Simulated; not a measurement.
GaPO: geometry relaxation (part 1 of 3)

GaPO (slab, 3 atoms in the cell), computed with DFT PBE+D3(BJ), scalar-relativistic, plane waves, PAW, PAW set soft_1, spin-polarised.

The input holds or restrains some coordinates. Forces given for the steps count only the free coordinates. Figures and captions count atoms from 1; the log counts them from 0 in places.

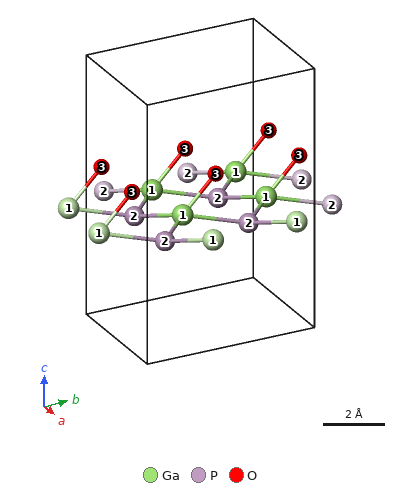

The structure as given in the input (ball-and-stick view of the 2 × 2 repeat of the cell, with the vacuum cut short, seen slightly off an axis; neighbours outside the cell are drawn fainter; atoms are numbered from 1 in the order of the input). An atom can appear more than once, as a periodic image.

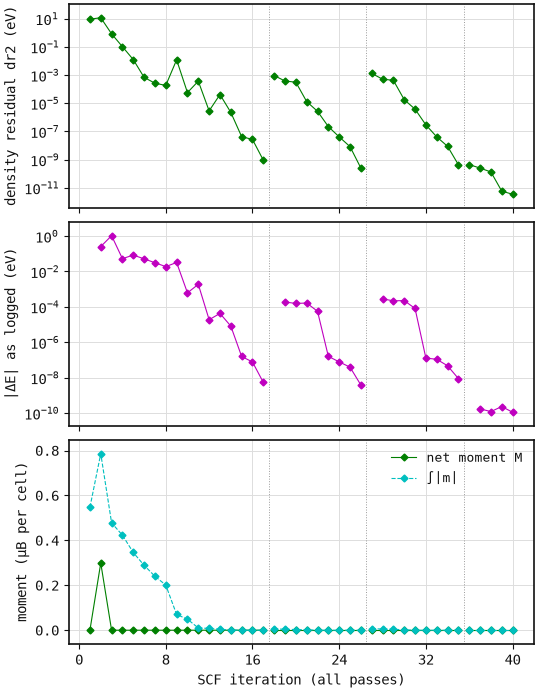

Convergence of the self-consistent field: density residual dr2, size of the energy change and magnetic moment against the SCF iteration. The dotted lines part the SCF passes of the relaxation: geometry steps, rejected trials and re-solves on a re-selected basis. The passes take 17, 9, 9 and 5 iterations. The net moment starts and ends at 0.0 μB per cell, and ∫|m| falls to zero.

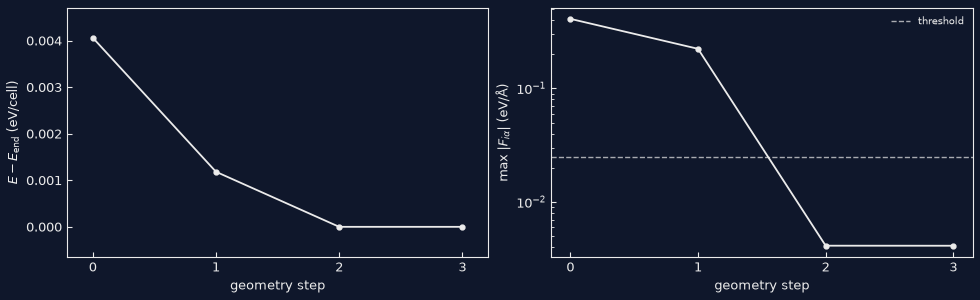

Progress of the restrained relaxation, step by step (the first geometry is step 0 here and step 1 in the log).

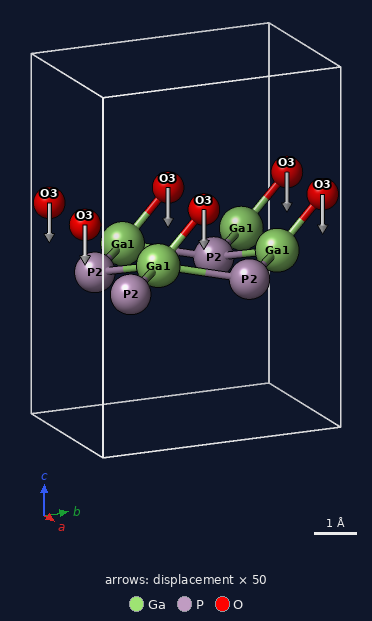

The starting structure with the displacements as white arrows, magnified 50 times (ball-and-stick view of the 2 × 2 repeat of the cell, with the vacuum cut short, seen slightly off an axis). The energy falls by 4.1 meV per cell of the calculation in 3 geometry steps. Largest force component: 0.41 eV/Å at the start, 0.0041 eV/Å at the end. O3 moves most: 0.020 Å. Ga and P stay in place. The cell stays as it was. Among the contacts that change: Ga1–O3 1.734 → 1.719 Å. (Atoms are counted from 1 in the order of the input.)

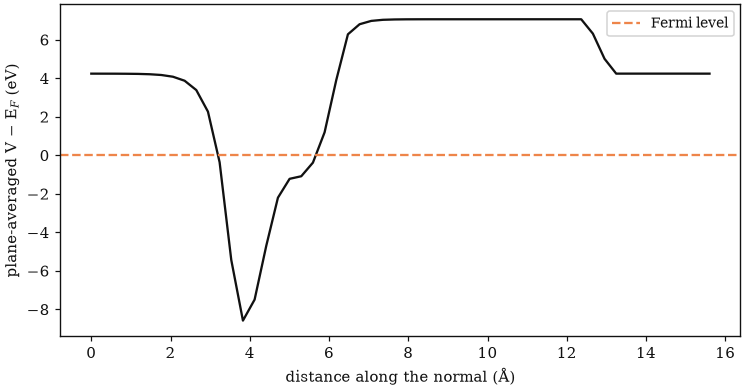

Plane average of the electrostatic potential energy of an electron across the cell, from the Fermi level. The vacuum level lies 7.06 eV above the Fermi level on the upper side and 4.24 eV on the lower.

The input that produced these results follows, with the program's output.

Input file
```yaml
crystal:
  lattice:
    - [3.8812079124, 0.0, 0.0]
    - [-1.9406039562, 3.3612246495, 0.0]
    - [0.0, 0.0, 15.8968048773]
  atoms:
    - { symbol: Ga, position: [0.3333333333, 0.6666666667, 0.2765841885] }
    - { symbol: P, position: [0.6666666667, 0.3333333333, 0.2516228909] }
    - { symbol: O, position: [0.5, 1.0, 0.3598350182], spin: 2.0 }
basis:
  ecutwfc: 420
kpoints:
  mp_grid: { grid: [9, 9, 1] }
hamiltonian:
  xc: pbe
  pseudopotentials: { kind: paw, paw: { folder: soft_1 } }
  dispersion: d3bj
scf:
  occupations: { method: gaussian, width: 0.05 }
output:
  forces: true
  eigenvalues: true
  populations: true
magnetization:
  spin_polarized: true
relax:
  adjacent_minimum: "off"
  f_tol: 0.025
  max_steps: 16
  constraints: [{ sites: [0, 1] }, { sites: [2], fix: xy }]
efield:
  axis: 3
  dipole_correction: true
  ramp_width: 0.04
```

Command:
```bash
dft run input.yaml --threads 1 --pin off --max-ram 3072MiB --backend cpu --events-out ev --progress --plain --runs-dir out
```

What the program printed
```
Engine: dft, x86_64-unknown-linux-gnu
Pseudopotentials: kind: paw
Pseudopotential: Ga, paw, valence charge 13, recommended cutoff 420 eV (normal), [file]
Pseudopotential: P, paw, valence charge 5, recommended cutoff 420 eV (normal), [file]
Pseudopotential: O, paw, valence charge 6, recommended cutoff 420 eV (normal), [file]
Functional definition: PBE
  parameter kappa = 0.804
  parameter beta = 0.06672455060314922
  exchange = pbe_x(kappa = kappa, mu = beta*pi^2/3)
  correlation = pbe_c(beta = beta)
Crystal: 3 atoms, lattice volume = 207.384 Å³
Basis set: ecut = 420 eV, 4097 PW (Γ), exchange–correlation on 54×54×216 points (8 copies of the dense FFT grid, shifted against one another)
Bands: 17, of which v1, the nominal top of the filled ones, is band 12 counted from 1 (11 counted from 0)
Symmetry: 2 space group operations
k-points: 25 of 81 (time reversal used)
Non-local potential: Ga, projectors of the file, l = 0: 2, l = 1: 2, l = 2: 3, l = 3: 1
Non-local potential: P, projectors of the file, l = 0: 2, l = 1: 2, l = 2: 1
Non-local potential: O, projectors of the file, l = 0: 2, l = 1: 2, l = 2: 1
PAW form: soft (Blöchl's): semilocal exchange-correlation on the pseudo side does not see the compensation charge
PAW one-centre angular grid: Ga, 590 points (default); XC on 64 Gauss nodes
PAW one-centre angular grid: P, 110 points (default); XC on 64 Gauss nodes
PAW one-centre angular grid: O, 110 points (default); XC on 64 Gauss nodes
Initial density: superposition of atomic densities (neutral atoms: chi_scale 0, normalization atom)
Starting moments: Σ|m| = 2 μB on 1 of 3 sites
Initial wavefunctions: pseudopotential atomic-orbital guess
Functional: x = pbe(κ = 0.804, μ = 0.2195149727645171), c = pbe(β = 0.06672455060314922)
SCF iter   1: F=—  HF=-5105.041271 eV  |F-HF|=—  |Δ(HF+E_count)|=         —  Δρ=6.23e-2 (↑1.90e-2 ↓6.23e-2)  dr2=9.14e0  dr2_m=2.52e0  M=0.000 μB ∫|m|=0.547 μB  β_m=0.30  ethr=3.10e-3  p=-0.000 e·Å  D=-2.92e-7 V/Å  ΔV_dip=0.00 eV  dr2_dipole=8.13e-1  V_vac-E_F(+/−)=7.05/7.05 eV  ⟨swp⟩=8.9  Hψ=6212  notcnv=0
efield: sawtooth ramp at fractional position 0.7857 (placed from the atoms, in the widest stretch of the axis that holds none; the zero of the levels goes with the place), width 0.0400; the density the first Hamiltonian is built on has a dipole p = -0.000 e·Å; the dipole correction subtracts the counter field D = -2.92e-7 V/Å, which shifts the + side's vacuum level by +0.00 eV against the − side's; the planar-averaged density in the ramp window peaks in size at 4.5e-6 e/Å³
preconditioner: auto → none  [insulator: Δε(μ)=1.255 eV  Ē_g=14.905 eV  σ=0.050 eV  W_gap=1.00  n_scr=14 (ndim 8)  ℏωp=12.6 eV  f_vac=0.674  D(μ)=0.00/eV (n_scr^D=0)  ε∞_Penn≈1.7]
SCF iter   2: F=—  HF=-5105.295327 eV  |F-HF|=—  |Δ(HF+E_count)|=   2.54e-1  Δρ=4.58e-2 (↑4.58e-2 ↓1.53e-2)  dr2=1.17e1  dr2_m=7.98e-1  M=0.299 μB ∫|m|=0.786 μB  β_m=0.30  ethr=3.10e-3  p=-0.409 e·Å  D=-3.57e-1 V/Å  ΔV_dip=5.68 eV  dr2_dipole=1.77e0  V_vac-E_F(+/−)=8.25/2.57 eV  ⟨swp⟩=4.9  Hψ=2619  notcnv=0  defer=50  κ⁻¹=1.0e0(r=1)
SCF iter   3: F=—  HF=-5104.244791 eV  |F-HF|=—  |Δ(HF+E_count)|=    1.05e0  Δρ=2.73e-2 (↑1.85e-2 ↓2.73e-2)  dr2=8.39e-1  dr2_m=8.44e-1  M=0.000 μB ∫|m|=0.478 μB  β_m=0.30  ethr=3.10e-3  p=-0.132 e·Å  D=-1.15e-1 V/Å  ΔV_dip=1.83 eV  dr2_dipole=7.47e-2  V_vac-E_F(+/−)=7.11/5.28 eV  ⟨swp⟩=3.8  Hψ=2350  notcnv=0  defer=42  κ⁻¹=3.8e-3(r=2)
SCF iter   4: F=—  HF=-5104.297550 eV  |F-HF|=—  |Δ(HF+E_count)|=   5.28e-2  Δρ=1.84e-2 (↑1.84e-2 ↓1.45e-2)  dr2=1.03e-1  dr2_m=4.65e-1  M=0.000 μB ∫|m|=0.423 μB  β_m=0.30  ethr=3.10e-3  p=-0.204 e·Å  D=-1.78e-1 V/Å  ΔV_dip=2.83 eV  dr2_dipole=1.54e-3  V_vac-E_F(+/−)=7.12/4.29 eV  ⟨swp⟩=2.5  Hψ=1458  notcnv=0  defer=43  κ⁻¹=5.3e-4(r=3)
SCF iter   5: F=—  HF=-5104.381969 eV  |F-HF|=—  |Δ(HF+E_count)|=   8.44e-2  Δρ=1.28e-2 (↑1.13e-2 ↓1.28e-2)  dr2=1.25e-2  dr2_m=2.74e-1  M=0.000 μB ∫|m|=0.346 μB  β_m=0.30  ethr=4.29e-4  p=-0.207 e·Å  D=-1.81e-1 V/Å  ΔV_dip=2.87 eV  dr2_dipole=7.49e-4  V_vac-E_F(+/−)=7.04/4.17 eV  ⟨swp⟩=2.8  Hψ=1677  notcnv=0  defer=49  κ⁻¹=1.8e-5(r=4)
SCF iter   6: F=—  HF=-5104.433468 eV  |F-HF|=—  |Δ(HF+E_count)|=   5.15e-2  Δρ=9.49e-3 (↑9.49e-3 ↓9.14e-3)  dr2=6.86e-4  dr2_m=1.65e-1  M=0.000 μB ∫|m|=0.289 μB  β_m=0.30  ethr=5.22e-5  p=-0.211 e·Å  D=-1.84e-1 V/Å  ΔV_dip=2.92 eV  dr2_dipole=3.92e-5  V_vac-E_F(+/−)=7.06/4.14 eV  ⟨swp⟩=1.5  Hψ=1251  notcnv=0  defer=50  κ⁻¹=1.1e-5(r=5)
SCF iter   7: F=—  HF=-5104.464534 eV  |F-HF|=—  |Δ(HF+E_count)|=   3.11e-2  Δρ=7.40e-3 (↑7.18e-3 ↓7.40e-3)  dr2=2.64e-4  dr2_m=1.01e-1  M=0.000 μB ∫|m|=0.240 μB  β_m=0.30  ethr=2.86e-6  p=-0.209 e·Å  D=-1.82e-1 V/Å  ΔV_dip=2.89 eV  dr2_dipole=1.62e-5  V_vac-E_F(+/−)=7.07/4.18 eV  ⟨swp⟩=3.0  Hψ=1593  notcnv=0  defer=50
Mixer restart at iter 7: flushing history
spin-set hold released at iteration 7 (site moments contracting): the magnetisation degrees of freedom join the quasi-Newton model from the next iteration; the mixer history was flushed
SCF iter   8: F=—  HF=-5104.483338 eV  |F-HF|=—  |Δ(HF+E_count)|=   1.88e-2  Δρ=5.82e-3 (↑5.82e-3 ↓5.65e-3)  dr2=1.85e-4  dr2_m=6.26e-2  M=0.000 μB ∫|m|=0.201 μB  β_m=0.30  ethr=1.10e-6  p=-0.210 e·Å  D=-1.84e-1 V/Å  ΔV_dip=2.92 eV  dr2_dipole=2.66e-5  V_vac-E_F(+/−)=7.09/4.17 eV  ⟨swp⟩=2.9  Hψ=1634  notcnv=0  defer=50  κ⁻¹=1.0e0(r=1)
density mixer auto → broyden: gapped, with few screened modes (density of states about μ 0.13 of a free-electron gas's, 14 screened modes)
SCF iter   9: F=—  HF=-5104.515437 eV  |F-HF|=—  |Δ(HF+E_count)|=   3.21e-2  Δρ=1.90e-3 (↑4.26e-4 ↓1.90e-3)  dr2=1.20e-2  dr2_m=2.27e-3  M=0.000 μB ∫|m|=0.070 μB  β_m=0.30  ethr=7.72e-7  p=-0.201 e·Å  D=-1.75e-1 V/Å  ΔV_dip=2.79 eV  dr2_dipole=1.83e-3  V_vac-E_F(+/−)=7.08/4.30 eV  ⟨swp⟩=4.2  Hψ=2447  notcnv=0  defer=50  κ⁻¹=5.2e-2(r=2)
SCF iter  10: F=—  HF=-5104.514818 eV  |F-HF|=—  |Δ(HF+E_count)|=   6.19e-4  Δρ=7.26e-4 (↑7.26e-4 ↓6.55e-4)  dr2=5.73e-5  dr2_m=8.98e-4  M=0.000 μB ∫|m|=0.049 μB  β_m=0.30  ethr=7.72e-7  p=-0.210 e·Å  D=-1.83e-1 V/Å  ΔV_dip=2.91 eV  dr2_dipole=3.95e-6  V_vac-E_F(+/−)=7.13/4.22 eV  ⟨swp⟩=3.1  Hψ=1865  notcnv=0  defer=50  κ⁻¹=1.8e-4(r=3)
SCF iter  11: F=—  HF=-5104.516689 eV  |F-HF|=—  |Δ(HF+E_count)|=   1.87e-3  Δρ=2.39e-4 (↑2.39e-4 ↓2.22e-4)  dr2=3.69e-4  dr2_m=4.15e-5  M=0.000 μB ∫|m|=0.010 μB  β_m=0.30  ethr=6.51e-8  p=-0.209 e·Å  D=-1.82e-1 V/Å  ΔV_dip=2.90 eV  dr2_dipole=3.46e-5  V_vac-E_F(+/−)=7.13/4.23 eV  ⟨swp⟩=16.7  Hψ=6936  notcnv=0  κ⁻¹=8.9e-6(r=4)
SCF iter  12: F=—  HF=-5104.516670 eV  |F-HF|=—  |Δ(HF+E_count)|=   1.88e-5  Δρ=1.17e-4 (↑1.17e-4 ↓1.05e-4)  dr2=2.89e-6  dr2_m=2.32e-5  M=0.000 μB ∫|m|=0.008 μB  β_m=0.30  ethr=6.51e-8  p=-0.210 e·Å  D=-1.83e-1 V/Å  ΔV_dip=2.91 eV  dr2_dipole=6.09e-7  V_vac-E_F(+/−)=7.13/4.22 eV  ⟨swp⟩=7.4  Hψ=4743  notcnv=0  κ⁻¹=8.3e-6(r=5)
SCF iter  13: F=—  HF=-5104.516713 eV  |F-HF|=—  |Δ(HF+E_count)|=   4.25e-5  Δρ=9.14e-5 (↑9.14e-5 ↓7.25e-5)  dr2=4.16e-5  dr2_m=6.46e-6  M=0.000 μB ∫|m|=0.004 μB  β_m=0.30  ethr=1.21e-8  p=-0.210 e·Å  D=-1.83e-1 V/Å  ΔV_dip=2.91 eV  dr2_dipole=4.18e-6  V_vac-E_F(+/−)=7.13/4.22 eV  ⟨swp⟩=7.9  Hψ=4171  notcnv=0  κ⁻¹=4.6e-6(r=6)
SCF iter  14: F=—  HF=-5104.516721 eV  |F-HF|=—  |Δ(HF+E_count)|=   8.20e-6  Δρ=1.88e-5 (↑1.88e-5 ↓1.82e-5)  dr2=2.25e-6  dr2_m=3.42e-7  M=0.000 μB ∫|m|=0.001 μB  β_m=0.30  ethr=1.21e-8  p=-0.210 e·Å  D=-1.83e-1 V/Å  ΔV_dip=2.91 eV  dr2_dipole=2.88e-7  V_vac-E_F(+/−)=7.13/4.22 eV  ⟨swp⟩=5.6  Hψ=4347  notcnv=0  κ⁻¹=5.6e-7(r=7)
SCF iter  15: F=—  HF=-5104.516721 eV  |F-HF|=—  |Δ(HF+E_count)|=   1.57e-7  Δρ=6.50e-6 (↑6.50e-6 ↓5.26e-6)  dr2=4.29e-8  dr2_m=5.87e-8  M=0.000 μB ∫|m|=0.000 μB  β_m=0.30  ethr=9.38e-9  p=-0.210 e·Å  D=-1.83e-1 V/Å  ΔV_dip=2.91 eV  dr2_dipole=2.06e-9  V_vac-E_F(+/−)=7.13/4.22 eV  ⟨swp⟩=5.3  Hψ=3250  notcnv=0  κ⁻¹=5.5e-8(r=8)
SCF iter  16: F=—  HF=-5104.516721 eV  |F-HF|=—  |Δ(HF+E_count)|=   7.67e-8  Δρ=2.64e-6 (↑2.64e-6 ↓1.94e-6)  dr2=2.71e-8  dr2_m=6.36e-9  M=0.000 μB ∫|m|=0.000 μB  β_m=0.30  ethr=1.79e-10  p=-0.210 e·Å  D=-1.83e-1 V/Å  ΔV_dip=2.91 eV  dr2_dipole=3.90e-9  V_vac-E_F(+/−)=7.13/4.22 eV  ⟨swp⟩=3.2  Hψ=2005  notcnv=0  κ⁻¹=8.9e-9(r=8)
SCF iter  17: F=-5104.516721 eV  HF=-5104.516721 eV  |F-HF|=1.49e-9  |Δ(HF+E_count)|=   5.38e-9  Δρ=9.02e-7 (↑9.02e-7 ↓8.68e-7)  dr2=9.19e-10  dr2_m=1.30e-9  M=0.000 μB ∫|m|=0.000 μB  ethr=1.13e-10  p=-0.210 e·Å  D=-1.83e-1 V/Å  ΔV_dip=2.91 eV  dr2_dipole=6.62e-11  V_vac-E_F(+/−)=7.13/4.22 eV  ⟨swp⟩=2.2  Hψ=1684  notcnv=0
WARN: the starting moments were not kept: the SCF closed with an absolute magnetisation of 4.7e-5 μB, where they sum to 2 μB in size (1 site). That is at most 0.1 of that sum. Measured as dr2_m measures the in/out step, that magnetisation stands 3.6e-10 eV from none, at or under the dr2_threshold of 1.6e-5 eV: it is no larger than a step whose dr2_m would equal this threshold. The system may hold no moment; this SCF shows only that its start led to no more than that. To try another start: raise the starting moments (crystal.atoms[].spin, magnetization.per_species, magnetization.initial_magnetization, or on a non-collinear deck that types none of these the spinor_matrix: blocks that start its atoms; where the total moment is fixed, keep their sum and leave initial_magnetization as it is; typed ones take the place of any that the run laid by itself, positive ones on a crystal's lanthanoids without a Hubbard term where scf.initial_density.shell_occupations: [] is typed) or, if the notice of its spin-set hold's release reads "site moments contracting" or "site moments show no strong build", lengthen the hold (scf.mixing.spin_hold: { on: { confirm: 4 } }). Each may lead to a state that holds a moment. A second SCF, from the converged charge density, with the starting moments and any scf.initial_density.shell_occupations laid on it anew, would have followed, and was not run: the deck does not ask for one (magnetization.retry_lost_moments is false, the default). To let it run, set magnetization.retry_lost_moments: true and run the deck again, where that key's refused combinations let it; where memory then withholds it, that run's warning says so.
SCF 1 converged in 17 iterations: F = -5104.516721 eV  dr2 = 9.19e-10
  greatest PAW one-centre occupation: 0.996 electrons in one spin orbital (limit 2), on the Ga atom at site 0 (counted from 0), in its partial waves of l = 2
relax step   1: F+E_penalty+E_count = -5104.51672117 eV  Δ(F+E_penalty+E_count) = +0.000e0 eV  max|allowed force component| = 4.092e-1 eV/Å  Δτ_max = 0.0000 Å  (17 SCF iters, dr2 threshold 1.56e-5 eV, accepted)
Initial density: handed on by an earlier stage of this run
Starting moments: Σ|m| = 2 μB on 1 of 3 sites; this step starts from the density that it was given
Initial wavefunctions: those handed on with the density
iter 1 solved again at ethr=3.82e-6 eV; its pass at ethr=3.10e-3 eV (dr2=9.18e-4 eV) is discarded
```

The PBE+D3(BJ) relaxation behind this (3 atoms in its input) took 69 s on one thread of Intel Xeon Platinum 8488C (Sapphire Rapids), with a peak memory of 0.56 GiB. The host was shared with other jobs. The program was a development build.
